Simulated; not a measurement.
**Mg4O: geometry relaxation (part 1 of 4)**

- system: Mg4O (slab, 15 atoms in the cell)
- method: DFT PBE+D3(BJ), scalar-relativistic, plane waves, PAW, no spin polarisation

The structure derives from an entry of the Crystallography Open Database. The input holds or restrains some coordinates. It belongs to a series of runs on one base structure; here: 1 O3 a cell, flat, over a bridge Mg-Mg site.

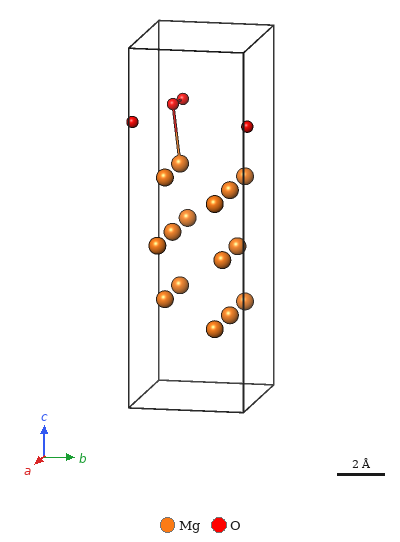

Fig. 1: The starting structure (ball-and-stick view of the cell of the calculation, with the vacuum cut short, seen slightly off an axis; bonded neighbours outside the cell are drawn too).

## The input
```yaml
crystal:
  lattice:
    - [6.2975027379, 0.0, 0.0]
    - [0.0, 5.0545862331, 0.0]
    - [0.0, 0.0, 24.3627635767]
  atoms:
    - { symbol: Mg, position: [0.5, 0.75, 0.3283699723] }
    - { symbol: Mg, position: [0.0, 0.75, 0.3283699723] }
    - { symbol: Mg, position: [0.75, 0.25, 0.365679624] }
    - { symbol: Mg, position: [0.25, 0.25, 0.365679624] }
    - { symbol: Mg, position: [0.75, 0.75, 0.4402989275] }
    - { symbol: Mg, position: [0.25, 0.75, 0.4402989275] }
    - { symbol: Mg, position: [0.0, 0.25, 0.4745270527] }
    - { symbol: Mg, position: [0.5, 0.25, 0.4745270527] }
    - { symbol: Mg, position: [0.0, 0.75, 0.5538441384] }
    - { symbol: Mg, position: [0.5, 0.75, 0.5538441384] }
    - { symbol: Mg, position: [0.25, 0.25, 0.5848932408] }
    - { symbol: Mg, position: [0.75, 0.25, 0.5848932408] }
    - { symbol: O, position: [-0.125, 0.0, 0.689150707] }
    - { symbol: O, position: [0.0090110383, 0.2109969924, 0.689150707] }
    - { symbol: O, position: [0.202950547, 0.1754978316, 0.689150707] }
basis:
  ecutwfc: 420
kpoints:
  mp_grid: { grid: [3, 4, 1] }
hamiltonian:
  xc: pbe
  dispersion: d3bj
scf:
  occupations: { method: gaussian, width: 0.1 }
output:
  forces: true
  eigenvalues: true
  write_density: true
  write_potential: true
  elf: true
  volumetric_format: npy
relax:
  adjacent_minimum: "off"
  f_tol: 0.04
  max_steps: 100
  constraints: [{ sites: [0, 1, 2, 3, 4, 5] }]
efield:
  axis: 3
  dipole_correction: true
  ramp_width: 0.04
```

Launch command:
```bash
dft run input.yaml --threads 4 --pin off --max-ram 10240MiB --backend cpu --events-out ev --progress --plain --runs-dir out
```

## Log
```
Engine: dft, aarch64-unknown-linux-gnu
Pseudopotentials: kind: paw
Pseudopotential: Mg, paw, valence charge 10, recommended cutoff 420 eV (normal), Mg.paw
Pseudopotential: O, paw, valence charge 6, recommended cutoff 420 eV (normal), O.paw
Functional definition: PBE
  parameter kappa = 0.804
  parameter beta = 0.06672455060314922
  exchange = pbe_x(kappa = kappa, mu = beta*pi^2/3)
  correlation = pbe_c(beta = beta)
Crystal: 15 atoms, lattice volume = 775.498 Å³
Basis set: ecut = 420 eV, 15229 PW (Γ), exchange–correlation on 90×72×360 points (8 copies of the dense FFT grid, shifted against one another)
Bands: 84, of which v1, the nominal top of the filled ones, is band 69 counted from 1 (68 counted from 0)
Symmetry: 1 space group operations
Space group: P1 (ITA 1), of the structure as read, at distance tolerance 9.2e-5 Å
k-points: 7 of 12 (time reversal used)
Non-local potential: Mg, projectors of the file, l = 0: 3, l = 1: 2, l = 2: 1
Non-local potential: O, projectors of the file, l = 0: 2, l = 1: 2, l = 2: 1
PAW form: soft (Blöchl's): semilocal exchange-correlation on the pseudo side does not see the compensation charge
PAW one-centre angular grid: Mg, 110 points (default); XC on 64 Gauss nodes
PAW one-centre angular grid: O, 110 points (default); XC on 64 Gauss nodes
Initial density: superposition of atomic densities (neutral atoms: chi_scale 0, normalization atom), corrected by the library's trained network
Initial wavefunctions: pseudopotential atomic-orbital guess
Functional: x = pbe(κ = 0.804, μ = 0.2195149727645171), c = pbe(β = 0.06672455060314922)
SCF iter   1: F=—  HF=-24780.235074 eV  |F-HF|=—  |Δ(HF+E_count)|=         —  Δρ=5.53e-3  dr2=1.26e0  ethr=1.77e-3  p=-0.411 e·Å  D=-9.59e-2 V/Å  ΔV_dip=2.34 eV  dr2_dipole=6.10e-1  V_vac-E_F(+/−)=6.10/3.76 eV  ⟨swp⟩=15.1  Hψ=3484  notcnv=0  defer=4
efield: sawtooth ramp at fractional position 0.9888 (placed from the atoms, in the widest stretch of the axis that holds none; the zero of the levels goes with the place), width 0.0400; the density the first Hamiltonian is built on has a dipole p = -0.411 e·Å; the dipole correction subtracts the counter field D = -9.59e-2 V/Å, which shifts the + side's vacuum level by +2.34 eV against the − side's; the planar-averaged density in the ramp window peaks in size at 3.3e-5 e/Å³
preconditioner: auto → LDOS  [metal: Δε(μ)=0.008 eV  Ē_g=5.686 eV  σ=0.100 eV  W_gap=0.04  n_scr=108 (ndim 8)  ℏωp=8.0 eV  f_vac=0.550  D(μ)=13.50/eV (n_scr^D=80)  β→1.0]
SCF iter   2: F=—  HF=-24780.155950 eV  |F-HF|=—  |Δ(HF+E_count)|=   7.91e-2  Δρ=2.58e-3  dr2=8.03e-2  ethr=9.10e-4  p=-0.416 e·Å  D=-9.70e-2 V/Å  ΔV_dip=2.36 eV  dr2_dipole=1.00e-2  V_vac-E_F(+/−)=6.03/3.66 eV  ⟨swp⟩=2.0  Hψ=712  notcnv=0  defer=45
SCF iter   3: F=—  HF=-24780.204692 eV  |F-HF|=—  |Δ(HF+E_count)|=   4.87e-2  Δρ=8.81e-4  dr2=1.29e-2  ethr=5.82e-5  p=-0.415 e·Å  D=-9.69e-2 V/Å  ΔV_dip=2.36 eV  dr2_dipole=4.36e-3  V_vac-E_F(+/−)=6.03/3.66 eV  ⟨swp⟩=2.0  Hψ=734  notcnv=0  defer=45
SCF iter   4: F=—  HF=-24780.203441 eV  |F-HF|=—  |Δ(HF+E_count)|=   1.25e-3  Δρ=5.24e-4  dr2=2.52e-3  ethr=9.32e-6  p=-0.417 e·Å  D=-9.73e-2 V/Å  ΔV_dip=2.37 eV  dr2_dipole=6.96e-4  V_vac-E_F(+/−)=6.02/3.65 eV  ⟨swp⟩=2.0  Hψ=650  notcnv=0  defer=45
SCF iter   5: F=—  HF=-24780.204861 eV  |F-HF|=—  |Δ(HF+E_count)|=   1.42e-3  Δρ=4.12e-4  dr2=1.10e-3  ethr=1.83e-6  p=-0.418 e·Å  D=-9.75e-2 V/Å  ΔV_dip=2.38 eV  dr2_dipole=1.38e-10  V_vac-E_F(+/−)=6.03/3.65 eV  ⟨swp⟩=2.0  Hψ=558  notcnv=0  defer=45
SCF iter   6: F=—  HF=-24780.204942 eV  |F-HF|=—  |Δ(HF+E_count)|=   8.01e-5  Δρ=2.35e-4  dr2=3.24e-4  ethr=7.97e-7  p=-0.418 e·Å  D=-9.75e-2 V/Å  ΔV_dip=2.38 eV  dr2_dipole=8.91e-6  V_vac-E_F(+/−)=6.03/3.65 eV  ⟨swp⟩=2.0  Hψ=678  notcnv=0  defer=45
SCF iter   7: F=—  HF=-24780.205214 eV  |F-HF|=—  |Δ(HF+E_count)|=   2.73e-4  Δρ=1.10e-4  dr2=8.99e-5  ethr=2.35e-7  p=-0.418 e·Å  D=-9.76e-2 V/Å  ΔV_dip=2.38 eV  dr2_dipole=8.25e-6  V_vac-E_F(+/−)=6.03/3.65 eV  ⟨swp⟩=2.0  Hψ=681  notcnv=0  defer=45
SCF iter   8: F=-24780.205303 eV  HF=-24780.205282 eV  |F-HF|=2.17e-5  |Δ(HF+E_count)|=   6.71e-5  Δρ=5.08e-5  dr2=2.02e-5  ethr=2.90e-8  p=-0.418 e·Å  D=-9.76e-2 V/Å  ΔV_dip=2.38 eV  dr2_dipole=2.85e-7  V_vac-E_F(+/−)=6.03/3.65 eV  ⟨swp⟩=24.9  Hψ=5899  notcnv=0
SCF 1 converged in 8 iterations: F = -24780.205303 eV  dr2 = 2.02e-5
  greatest PAW one-centre occupation: 1.000 electrons in one spin orbital (limit 2), on the Mg atom at site 7 (counted from 0), in its partial waves of l = 0
relax step   1: F+E_penalty+E_count = -24780.20530318 eV  Δ(F+E_penalty+E_count) = +0.000e0 eV  max|allowed force component| = 4.108e0 eV/Å  Δτ_max = 0.0000 Å  (8 SCF iters, dr2 threshold 4.00e-5 eV, accepted)
Initial density: handed on by an earlier stage of this run
Initial wavefunctions: those handed on with the density
SCF iter   1: F=—  HF=-24781.136289 eV  |F-HF|=—  |Δ(HF+E_count)|=         —  Δρ=1.81e-2  dr2=6.75e0  ethr=3.10e-3  p=-0.418 e·Å  D=-9.76e-2 V/Å  ΔV_dip=2.38 eV  dr2_dipole=2.24e0  V_vac-E_F(+/−)=6.10/3.72 eV  ⟨swp⟩=4.3  Hψ=1360  notcnv=0  defer=6
efield: sawtooth ramp at fractional position 0.9888 (handed on by an earlier solve), width 0.0400; the density the first Hamiltonian is built on has a dipole p = -0.418 e·Å; the dipole correction subtracts the counter field D = -9.76e-2 V/Å, which shifts the + side's vacuum level by +2.38 eV against the − side's; the planar-averaged density in the ramp window peaks in size at 1.4e-6 e/Å³
preconditioner: auto → LDOS  [metal: Δε(μ)=0.057 eV  Ē_g=5.632 eV  σ=0.100 eV  W_gap=0.31  n_scr=108 (ndim 8)  ℏωp=8.0 eV  f_vac=0.551  D(μ)=10.26/eV (n_scr^D=42)  β→1.0]
SCF iter   2: F=—  HF=-24780.780151 eV  |F-HF|=—  |Δ(HF+E_count)|=   3.56e-1  Δρ=8.28e-3  dr2=1.50e0  ethr=3.10e-3  p=-0.475 e·Å  D=-1.11e-1 V/Å  ΔV_dip=2.70 eV  dr2_dipole=5.38e-1  V_vac-E_F(+/−)=6.34/3.64 eV  ⟨swp⟩=2.0  Hψ=860  notcnv=0  defer=46
SCF iter   3: F=—  HF=-24780.897394 eV  |F-HF|=—  |Δ(HF+E_count)|=   1.17e-1  Δρ=1.43e-3  dr2=5.27e-2  ethr=1.09e-3  p=-0.451 e·Å  D=-1.05e-1 V/Å  ΔV_dip=2.57 eV  dr2_dipole=1.84e-2  V_vac-E_F(+/−)=6.23/3.67 eV  ⟨swp⟩=2.0  Hψ=582  notcnv=0  defer=50
SCF iter   4: F=—  HF=-24780.897404 eV  |F-HF|=—  |Δ(HF+E_count)|=   1.01e-5  Δρ=3.23e-4  dr2=1.18e-3  ethr=3.82e-5  p=-0.456 e·Å  D=-1.06e-1 V/Å  ΔV_dip=2.59 eV  dr2_dipole=1.56e-4  V_vac-E_F(+/−)=6.24/3.65 eV  ⟨swp⟩=2.0  Hψ=674  notcnv=0  defer=47
SCF iter   5: F=—  HF=-24780.897475 eV  |F-HF|=—  |Δ(HF+E_count)|=   7.15e-5  Δρ=1.96e-4  dr2=4.91e-4  ethr=8.52e-7  p=-0.456 e·Å  D=-1.06e-1 V/Å  ΔV_dip=2.59 eV  dr2_dipole=9.70e-5  V_vac-E_F(+/−)=6.23/3.64 eV  ⟨swp⟩=2.0  Hψ=694  notcnv=0  defer=47
SCF iter   6: F=—  HF=-24780.897493 eV  |F-HF|=—  |Δ(HF+E_count)|=   1.78e-5  Δρ=1.35e-4  dr2=1.16e-4  ethr=3.56e-7  p=-0.456 e·Å  D=-1.06e-1 V/Å  ΔV_dip=2.59 eV  dr2_dipole=2.44e-6  V_vac-E_F(+/−)=6.23/3.64 eV  ⟨swp⟩=2.0  Hψ=612  notcnv=0  defer=47
SCF iter   7: F=-24780.897552 eV  HF=-24780.897543 eV  |F-HF|=9.35e-6  |Δ(HF+E_count)|=   4.96e-5  Δρ=8.82e-5  dr2=5.81e-5  ethr=7.25e-8  p=-0.456 e·Å  D=-1.06e-1 V/Å  ΔV_dip=2.59 eV  dr2_dipole=6.79e-7  V_vac-E_F(+/−)=6.23/3.64 eV  ⟨swp⟩=22.9  Hψ=5034  notcnv=0
SCF 2 converged in 7 iterations: F = -24780.897552 eV  dr2 = 5.81e-5
  greatest PAW one-centre occupation: 1.000 electrons in one spin orbital (limit 2), on the Mg atom at site 5 (counted from 0), in its partial waves of l = 0
relax step   2: F+E_penalty+E_count = -24780.89755227 eV  Δ(F+E_penalty+E_count) = -6.922e-1 eV  max|allowed force component| = 1.839e0 eV/Å  Δτ_max = 0.1950 Å  (7 SCF iters, dr2 threshold 1.00e-4 eV, accepted)
[... from here on the SCF iterations and repeated set-up lines of each step are left out, up to the last step ...]
SCF 3 converged in 8 iterations: F = -24781.432040 eV  dr2 = 1.25e-5
relax step   3: F+E_penalty+E_count = -24781.43203958 eV  Δ(F+E_penalty+E_count) = -5.345e-1 eV  max|allowed force component| = 1.316e0 eV/Å  Δτ_max = 0.1949 Å  (8 SCF iters, dr2 threshold 1.00e-4 eV, accepted)
SCF 4 converged in 8 iterations: F = -24781.869115 eV  dr2 = 1.34e-5
relax step   4: F+E_penalty+E_count = -24781.86911488 eV  Δ(F+E_penalty+E_count) = -4.371e-1 eV  max|allowed force component| = 1.350e0 eV/Å  Δτ_max = 0.1917 Å  (8 SCF iters, dr2 threshold 1.00e-4 eV, accepted)
SCF 5 converged in 9 iterations: F = -24782.199996 eV  dr2 = 1.94e-5
relax step   5: F+E_penalty+E_count = -24782.19999590 eV  Δ(F+E_penalty+E_count) = -3.309e-1 eV  max|allowed force component| = 6.127e-1 eV/Å  Δτ_max = 0.1948 Å  (9 SCF iters, dr2 threshold 1.00e-4 eV, accepted)
SCF 6 converged in 8 iterations: F = -24782.414092 eV  dr2 = 4.87e-5
relax step   6: F+E_penalty+E_count = -24782.41409200 eV  Δ(F+E_penalty+E_count) = -2.141e-1 eV  max|allowed force component| = 7.026e-1 eV/Å  Δτ_max = 0.1949 Å  (8 SCF iters, dr2 threshold 7.73e-5 eV, accepted)
SCF 7 converged in 7 iterations: F = -24782.650073 eV  dr2 = 1.37e-5
relax step   7: F+E_penalty+E_count = -24782.65007339 eV  Δ(F+E_penalty+E_count) = -2.360e-1 eV  max|allowed force component| = 8.828e-1 eV/Å  Δτ_max = 0.1944 Å  (7 SCF iters, dr2 threshold 1.00e-4 eV, accepted)
SCF 8 converged in 6 iterations: F = -24782.921516 eV  dr2 = 6.25e-6
relax step   8: F+E_penalty+E_count = -24782.92151644 eV  Δ(F+E_penalty+E_count) = -2.714e-1 eV  max|allowed force component| = 9.519e-1 eV/Å  Δτ_max = 0.1950 Å  (6 SCF iters, dr2 threshold 1.00e-4 eV, accepted)
SCF 9 converged in 5 iterations: F = -24783.072152 eV  dr2 = 2.08e-5
relax step   9: F+E_penalty+E_count = -24783.07215228 eV  Δ(F+E_penalty+E_count) = -1.506e-1 eV  max|allowed force component| = 5.386e-1 eV/Å  Δτ_max = 0.1948 Å  (5 SCF iters, dr2 threshold 1.00e-4 eV, accepted)
SCF 10 converged in 7 iterations: F = -24783.256546 eV  dr2 = 2.01e-6
relax step  10: F+E_penalty+E_count = -24783.25654608 eV  Δ(F+E_penalty+E_count) = -1.844e-1 eV  max|allowed force component| = 6.912e-1 eV/Å  Δτ_max = 0.1947 Å  (7 SCF iters, dr2 threshold 9.29e-5 eV, accepted)
SCF 11 converged in 9 iterations: F = -24783.559331 eV  dr2 = 4.87e-6
relax step  11: F+E_penalty+E_count = -24783.55933070 eV  Δ(F+E_penalty+E_count) = -3.028e-1 eV  max|allowed force component| = 1.151e0 eV/Å  Δτ_max = 0.1949 Å  (9 SCF iters, dr2 threshold 1.00e-4 eV, accepted)
SCF 12 converged in 10 iterations: F = -24783.977012 eV  dr2 = 8.40e-7
relax step  12: F+E_penalty+E_count = -24783.97701169 eV  Δ(F+E_penalty+E_count) = -4.177e-1 eV  max|allowed force component| = 1.468e0 eV/Å  Δτ_max = 0.1951 Å  (10 SCF iters, dr2 threshold 1.00e-4 eV, accepted)
SCF 13 converged in 9 iterations: F = -24784.489487 eV  dr2 = 4.24e-5
relax step  13: F+E_penalty+E_count = -24784.48948742 eV  Δ(F+E_penalty+E_count) = -5.125e-1 eV  max|allowed force component| = 1.811e0 eV/Å  Δτ_max = 0.1926 Å  (9 SCF iters, dr2 threshold 1.00e-4 eV, accepted)
SCF 14 converged in 8 iterations: F = -24785.150934 eV  dr2 = 6.49e-5
relax step  14: F+E_penalty+E_count = -24785.15093431 eV  Δ(F+E_penalty+E_count) = -6.614e-1 eV  max|allowed force component| = 1.634e0 eV/Å  Δτ_max = 0.1972 Å  (8 SCF iters, dr2 threshold 1.00e-4 eV, accepted)
SCF 15 converged in 6 iterations: F = -24785.766243 eV  dr2 = 3.67e-5
relax step  15: F+E_penalty+E_count = -24785.76624302 eV  Δ(F+E_penalty+E_count) = -6.153e-1 eV  max|allowed force component| = 1.247e0 eV/Å  Δτ_max = 0.2000 Å  (6 SCF iters, dr2 threshold 1.00e-4 eV, accepted)
SCF 16 converged in 8 iterations: F = -24786.064479 eV  dr2 = 2.61e-5
relax step  16: F+E_penalty+E_count = -24786.06447870 eV  Δ(F+E_penalty+E_count) = -2.982e-1 eV  max|allowed force component| = 1.456e0 eV/Å  Δτ_max = 0.1948 Å  (8 SCF iters, dr2 threshold 1.00e-4 eV, accepted)
SCF 17 converged in 6 iterations: F = -24786.367353 eV  dr2 = 3.01e-5
relax step  17: F+E_penalty+E_count = -24786.36735335 eV  Δ(F+E_penalty+E_count) = -3.029e-1 eV  max|allowed force component| = 8.510e-1 eV/Å  Δτ_max = 0.1920 Å  (6 SCF iters, dr2 threshold 1.00e-4 eV, accepted)
SCF 18 converged in 5 iterations: F = -24786.779378 eV  dr2 = 1.80e-5
relax step  18: F+E_penalty+E_count = -24786.77937794 eV  Δ(F+E_penalty+E_count) = -4.120e-1 eV  max|allowed force component| = 8.150e-1 eV/Å  Δτ_max = 0.1950 Å  (5 SCF iters, dr2 threshold 1.00e-4 eV, accepted)
SCF 19 converged in 5 iterations: F = -24787.126210 eV  dr2 = 2.68e-5
relax step  19: F+E_penalty+E_count = -24787.12621038 eV  Δ(F+E_penalty+E_count) = -3.468e-1 eV  max|allowed force component| = 6.443e-1 eV/Å  Δτ_max = 0.1950 Å  (5 SCF iters, dr2 threshold 1.00e-4 eV, accepted)
SCF 20 converged in 5 iterations: F = -24787.358788 eV  dr2 = 9.25e-5
relax step  20: F+E_penalty+E_count = -24787.35878770 eV  Δ(F+E_penalty+E_count) = -2.326e-1 eV  max|allowed force component| = 5.875e-1 eV/Å  Δτ_max = 0.1997 Å  (5 SCF iters, dr2 threshold 1.00e-4 eV, accepted)
SCF 21 converged in 5 iterations: F = -24787.607454 eV  dr2 = 8.10e-5
relax step  21: F+E_penalty+E_count = -24787.60745438 eV  Δ(F+E_penalty+E_count) = -2.487e-1 eV  max|allowed force component| = 6.722e-1 eV/Å  Δτ_max = 0.1961 Å  (5 SCF iters, dr2 threshold 1.00e-4 eV, accepted)
SCF 22 converged in 6 iterations: F = -24787.797516 eV  dr2 = 2.25e-5
relax step  22: F+E_penalty+E_count = -24787.79751609 eV  Δ(F+E_penalty+E_count) = -1.901e-1 eV  max|allowed force component| = 3.674e-1 eV/Å  Δτ_max = 0.1950 Å  (6 SCF iters, dr2 threshold 1.00e-4 eV, accepted)
SCF 23 converged in 6 iterations: F = -24787.871564 eV  dr2 = 1.38e-5
relax step  23: F+E_penalty+E_count = -24787.87156418 eV  Δ(F+E_penalty+E_count) = -7.405e-2 eV  max|allowed force component| = 1.872e-1 eV/Å  Δτ_max = 0.2000 Å  (6 SCF iters, dr2 threshold 4.03e-5 eV, accepted)
SCF 24 converged in 7 iterations: F = -24787.908295 eV  dr2 = 1.42e-6
relax step  24: F+E_penalty+E_count = -24787.90829520 eV  Δ(F+E_penalty+E_count) = -3.673e-2 eV  max|allowed force component| = 1.997e-1 eV/Å  Δτ_max = 0.1949 Å  (7 SCF iters, dr2 threshold 9.11e-6 eV, accepted)
SCF 25 converged in 6 iterations: F = -24787.939106 eV  dr2 = 5.22e-6
relax step  25: F+E_penalty+E_count = -24787.93910626 eV  Δ(F+E_penalty+E_count) = -3.081e-2 eV  max|allowed force component| = 3.978e-1 eV/Å  Δτ_max = 0.1931 Å  (6 SCF iters, dr2 threshold 1.04e-5 eV, accepted)
SCF 26 converged in 6 iterations: F = -24788.017844 eV  dr2 = 4.51e-6
relax step  26: F+E_penalty+E_count = -24788.01784375 eV  Δ(F+E_penalty+E_count) = -7.874e-2 eV  max|allowed force component| = 9.184e-1 eV/Å  Δτ_max = 0.1949 Å  (6 SCF iters, dr2 threshold 1.00e-4 eV, accepted)
SCF 27 converged in 6 iterations: F = -24788.366778 eV  dr2 = 5.27e-5
relax step  27: F+E_penalty+E_count = -24788.36677845 eV  Δ(F+E_penalty+E_count) = -3.489e-1 eV  max|allowed force component| = 2.334e0 eV/Å  Δτ_max = 0.1946 Å  (6 SCF iters, dr2 threshold 1.00e-4 eV, accepted)
SCF 28 converged in 10 iterations: F = -24789.626960 eV  dr2 = 4.81e-5
relax step  28: F+E_penalty+E_count = -24789.62695996 eV  Δ(F+E_penalty+E_count) = -1.260e0 eV  max|allowed force component| = 2.510e0 eV/Å  Δτ_max = 0.1944 Å  (10 SCF iters, dr2 threshold 1.00e-4 eV, accepted)
SCF 29 converged in 9 iterations: F = -24790.871441 eV  dr2 = 6.94e-5
relax step  29: F+E_penalty+E_count = -24790.87144086 eV  Δ(F+E_penalty+E_count) = -1.244e0 eV  max|allowed force component| = 2.386e0 eV/Å  Δτ_max = 0.1950 Å  (9 SCF iters, dr2 threshold 1.00e-4 eV, accepted)
SCF 30 converged in 5 iterations: F = -24791.875410 eV  dr2 = 2.45e-5
relax step  30: F+E_penalty+E_count = -24791.87541049 eV  Δ(F+E_penalty+E_count) = -1.004e0 eV  max|allowed force component| = 2.054e0 eV/Å  Δτ_max = 0.1965 Å  (5 SCF iters, dr2 threshold 1.00e-4 eV, accepted)
SCF 31 converged in 5 iterations: F = -24792.573757 eV  dr2 = 5.94e-5
relax step  31: F+E_penalty+E_count = -24792.57375711 eV  Δ(F+E_penalty+E_count) = -6.983e-1 eV  max|allowed force component| = 1.106e0 eV/Å  Δτ_max = 0.1931 Å  (5 SCF iters, dr2 threshold 1.00e-4 eV, accepted)
SCF 32 converged in 6 iterations: F = -24792.949228 eV  dr2 = 4.49e-5
relax step  32: F+E_penalty+E_count = -24792.94922783 eV  Δ(F+E_penalty+E_count) = -3.755e-1 eV  max|allowed force component| = 5.787e-1 eV/Å  Δτ_max = 0.2000 Å  (6 SCF iters, dr2 threshold 1.00e-4 eV, accepted)
SCF 33 converged in 6 iterations: F = -24793.164519 eV  dr2 = 2.18e-5
relax step  33: F+E_penalty+E_count = -24793.16451900 eV  Δ(F+E_penalty+E_count) = -2.153e-1 eV  max|allowed force component| = 3.309e-1 eV/Å  Δτ_max = 0.2000 Å  (6 SCF iters, dr2 threshold 9.17e-5 eV, accepted)
SCF 34 converged in 6 iterations: F = -24793.248515 eV  dr2 = 2.66e-5
relax step  34: F+E_penalty+E_count = -24793.24851478 eV  Δ(F+E_penalty+E_count) = -8.400e-2 eV  max|allowed force component| = 1.831e-1 eV/Å  Δτ_max = 0.2000 Å  (6 SCF iters, dr2 threshold 3.00e-5 eV, accepted)
SCF 35 converged in 6 iterations: F = -24793.260349 eV  dr2 = 3.32e-6
relax step  35: F+E_penalty+E_count = -24793.26034852 eV  Δ(F+E_penalty+E_count) = -1.183e-2 eV  max|allowed force component| = 7.316e-2 eV/Å  Δτ_max = 0.0768 Å  (6 SCF iters, dr2 threshold 1.03e-5 eV, accepted)
```

Cost: the PBE+D3(BJ) relaxation behind this (15 atoms in its input) took 9.6 min of wall time on 4 threads of Arm Neoverse V1, with a peak memory of 1.6 GiB. The host was shared with other jobs. The program was a development build.
